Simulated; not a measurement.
**CHAlBP (charge +1, doublet): density, localisation and related maps**

```csv
atom,x (Å),y (Å),z (Å)
C,-0.0619,0.7708,-0.8827
Al,0.2109,2.0934,-2.3808
B,-0.5173,-0.5996,-0.6161
P,0.0841,0.5524,0.7891
H,-0.9397,-1.6831,-0.8696
```

Geometry: PBE0-D3(BJ)/def2-SVP.

These are results of isolated molecule in a Gaussian basis; Kohn-Sham density functional theory, functional PBE0, not measurements.

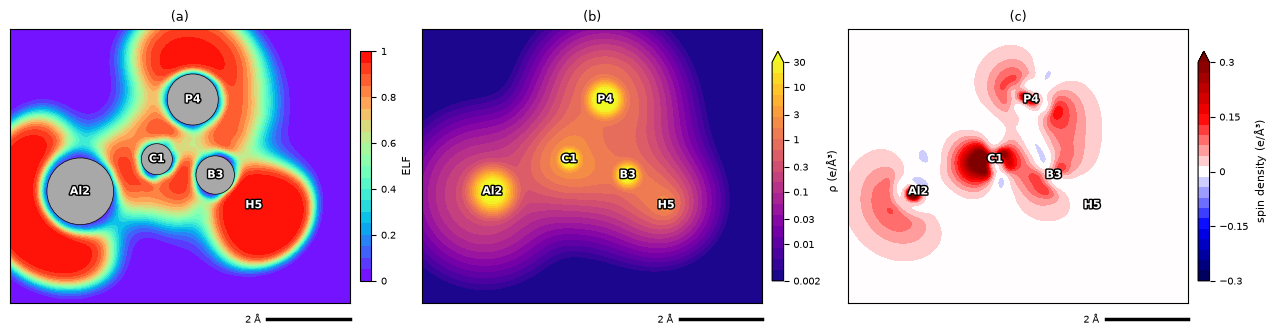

Figure 1. (a) electron localisation function; (b) electron density; (c) spin density on the molecular plane. Grey discs cover the atomic cores in the ELF map.

Q: What do the fields say about this system?

A: Atoms in the plane: C, Al, B, P and H. C–B (1.47 Å): ρ at the midpoint is about 1.5 e/Å³; the ELF peaks at about 0.90 between the atoms: a covalent bond. C–P (1.69 Å): ρ at the midpoint is about 1.3 e/Å³; the ELF peaks at about 0.85 between the atoms; a covalent bond. B–P (1.91 Å): ρ is about 0.91 e/Å³ halfway; the ELF peaks at about 0.75 between the atoms. C–Al (2.02 Å): ρ is about 0.59 e/Å³ halfway; the ELF peaks at about 0.90 between the atoms: a polar covalent bond. B–H (1.19 Å): the density is about 1.3 e/Å³ at the midpoint; the ELF climbs to about 1 towards the hydrogen, as it does in any bond to H (a covalent bond by its length). The ELF also peaks beside P4, away from the bonds: non-bonding electrons, paired or unpaired. The unpaired spin (1 electron) lies mostly on Al2 (about 0.4), P4 (about 0.2), C1 (about 0.2) and B3 (about 0.1), in electrons by Hirshfeld's partition.

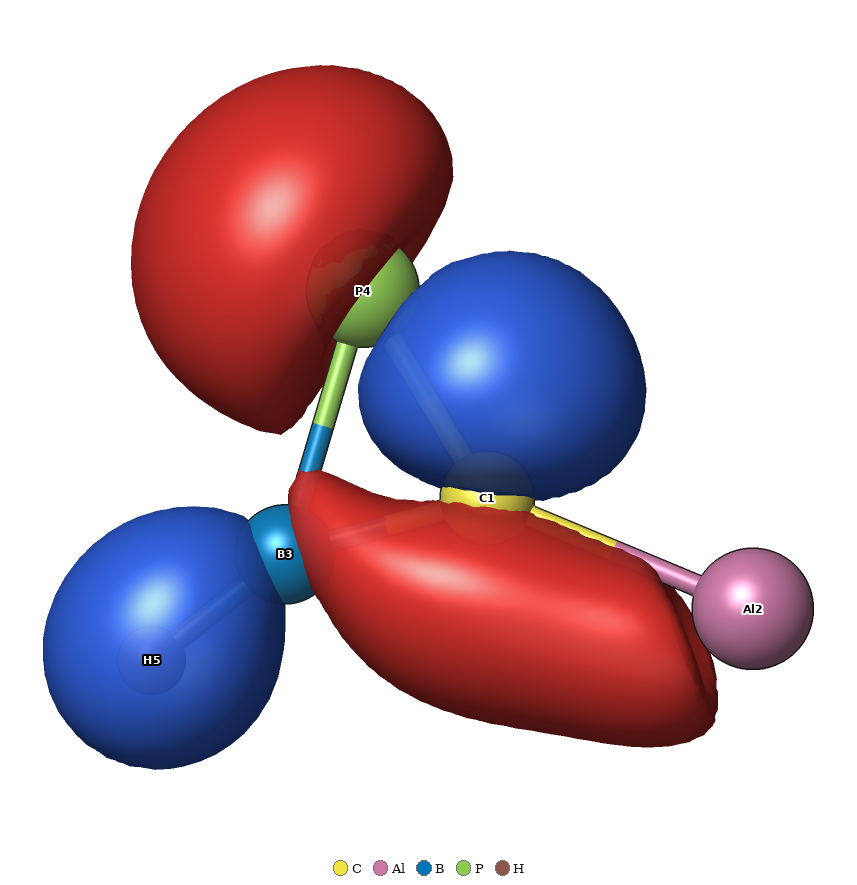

Figure 2. The HOMO−1 (β) at ±0.1 Å⁻³ᐟ² (blue and red are the two phases), seen across its widest extent.

Q: Describe this orbital and give its energy.

A: By Hirshfeld shares it lies mainly on P4 (about 40 %), C1 (about 30 %), B3 (about 10 %), Al2 (about 10 %) and H5 (about 5 %); it is symmetric in the molecular plane (an in-plane orbital: σ, lone-pair or in-plane π type). Its energy is −14.06 eV.

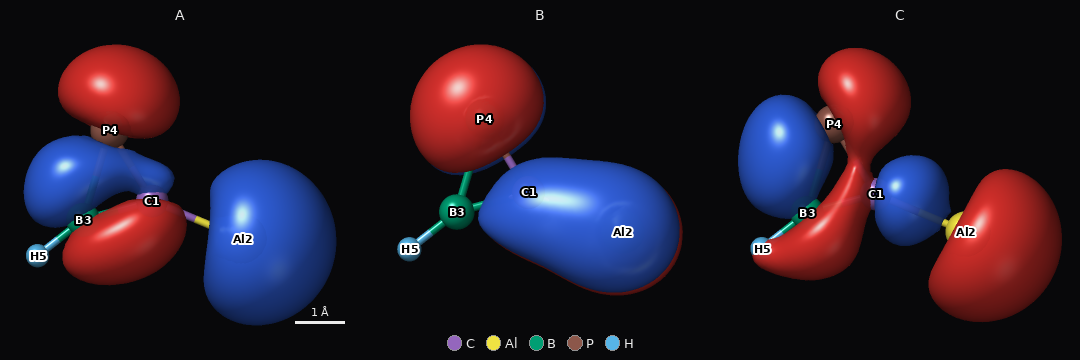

Figure 3. Three frontier orbitals at ±0.08 Å⁻³ᐟ² (blue and red are the two phases), in no order.

Q: Which picture is the HOMO−1, the HOMO and the LUMO? All are α orbitals.

A: A is the HOMO−1 (α) (−13.11 eV). It lies mainly on Al2 (about 45 %), P4 (about 30 %), B3 (about 15 %) and C1 (about 10 %); it is symmetric in the molecular plane (an in-plane orbital: σ, lone-pair or in-plane π type). C is the HOMO (α) (−11.74 eV). It lies mainly on Al2 (about 40 %), P4 (about 30 %), C1 (about 15 %) and B3 (about 15 %); it is symmetric in the molecular plane (an in-plane orbital: σ, lone-pair or in-plane π type). B is the LUMO (α) (−8.03 eV). By Hirshfeld shares it lies mainly on P4 (about 45 %), Al2 (about 30 %) and C1 (about 20 %); it changes sign across the molecular plane (π type); π-bonding across C1–Al2; π-antibonding (a node) across C1–P4.

Q: What is the gap between the highest occupied and lowest empty α orbitals?

A: 3.71 eV between the orbital energies.

Run time: the run behind this (5 atoms in its input) took 6.3 s on one thread of Intel Xeon 6975P-C (Granite Rapids). The command was `dft run input.yaml --threads 1 --pin off --max-ram 2610MiB --events-out events.jsonl --progress --plain --runs-dir runs`. The host was shared with other jobs. The program was a development build.
